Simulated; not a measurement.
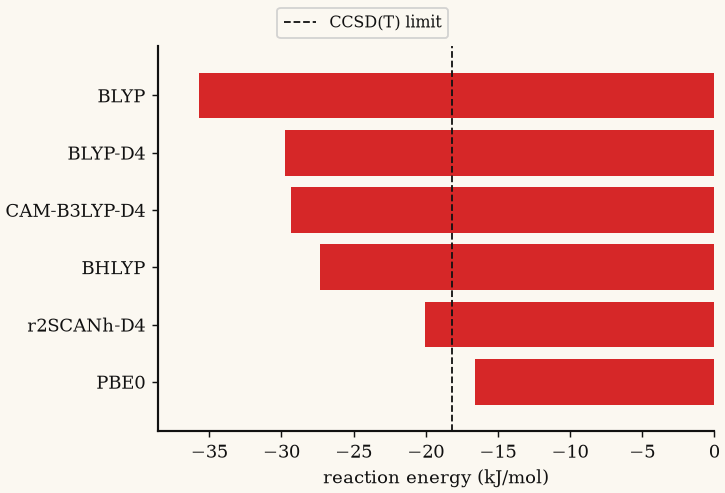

Electronic reaction energy of AlNH₃OBr ([NH2][Al]([OH])[Br]) + HF (F) → AlNH₃OF ([NH2][Al]([OH])[F]) + HBr (Br) (SMILES in brackets) at several levels (functionals in def2-TZVPP unless a basis is named), isolated molecules at PBE0-D4 triple-zeta geometries, minima by their frequencies, no zero-point or thermal terms. The line is frozen-core CCSD(T) at the basis limit (MP2 extrapolated from triple and quadruple zeta, plus CCSD(T) less MP2 in a smaller set). No dispersion term is added to BLYP, BHLYP and PBE0.

What do zero-point energy and temperature add?

Answer. Zero-point change −5.3 kJ/mol; at 298.15 K and 1 bar the CCSD(T) limit plus thermal terms gives an enthalpy of reaction of −24.7 and a free energy of −24.9 kJ/mol (harmonic PBE0-D4 modes, ideal gas).

What range do the values span, the line included?

Answer. From −35.7 kJ/mol (BLYP) to −16.6 kJ/mol (PBE0).

Caveats: no scalar relativity up to krypton; outer-core shells are correlated without core-valence functions, which makes the correlated values less sure.
